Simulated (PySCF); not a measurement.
**CH$_{10}$B$_{2}$P$_{2}$S (SMILES CS[BH-]1[PH2+][BH2-][PH2+]1): density, localisation and related maps**

Input file:

```
{"job": {"kind": "nmr", "xc": "PBE0", "basis": "pcSseg-1", "pop": false}, "charge": 0, "multiplicity": 1}
C      2.632200     0.117600    -1.181700
S      1.591100    -1.304500    -0.541900
B      0.174600    -0.499500     0.453100
P     -1.587000    -1.164500    -0.082200
B     -2.425600     0.562300     0.009000
P     -0.518700     1.212000    -0.223000
H      2.362600     0.488400    -2.201500
H      2.442400     0.930900    -0.569300
H      3.584300    -0.265500    -1.085500
H      0.254100    -0.609300     1.668300
H     -1.525500    -1.600000    -1.402900
H     -2.221400    -2.375100     0.422900
H     -3.080600     1.013500    -0.844300
H     -2.741500     0.771200     1.110800
H      0.093300     1.476800    -1.422200
H      0.025800     2.208100     0.474100
```

Launched as:

```sh
OMP_NUM_THREADS=1 python probes_run.py task.json out
```

Geometry: GFN2-xTB, MD frame at 250 fs, 400 K.

The calculation used PBE0/pcSseg-1, SCF density, gas phase, non-relativistic (PySCF 2.14.0).

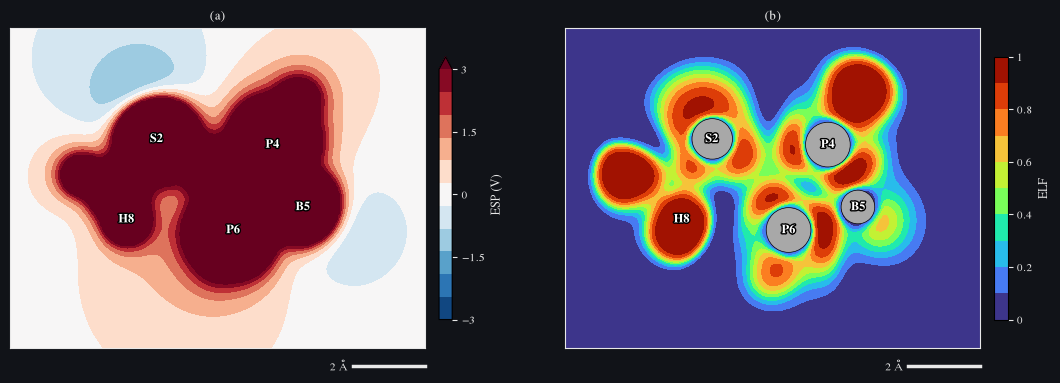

Figure 1. (a) electrostatic potential; (b) electron localisation function on the plane of atoms P4, B5 and P6. Grey discs cover the atomic cores in the ELF map.

Question: What do the fields say about this system?

Answer: The section cuts through S, P, B and H sites. B–P (1.92 Å): the ELF peaks at about 0.95 between the atoms, as expected for a shared electron pair. B–P (2.03 Å): the ELF peaks at about 0.95 between the atoms; localised, covalent bonding. The ELF also peaks beside S2, away from the bonds: lone-pair regions. In this plane, outside the dense part of the molecule, the potential is most negative (−1.3 V) near S2.

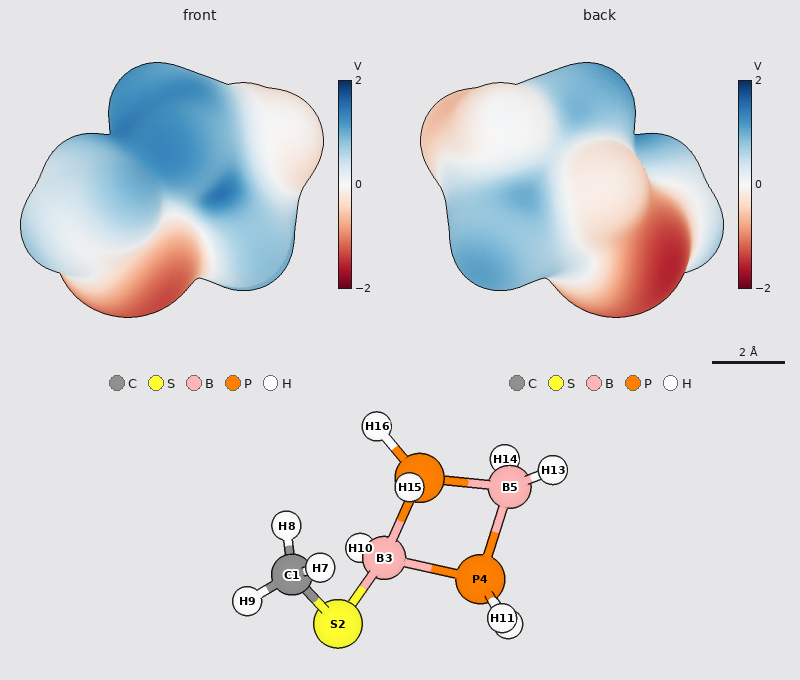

Figure 2. The molecular electrostatic potential painted on the density surface at 0.002 e/bohr³, seen from the front and from behind; red is negative and blue positive. The bare structure is drawn below in the same view.

Question: Describe the electrostatic potential map.

Answer: The most negative region (about −1.5 V) lies over S2, the most positive (about +1.4 V) over P4, P6, H8 and H15.

Cost: the PBE0/pcSseg-1 NMR shielding run behind this (16 atoms in its input) took 80 s of wall time on one thread (processor not recorded).
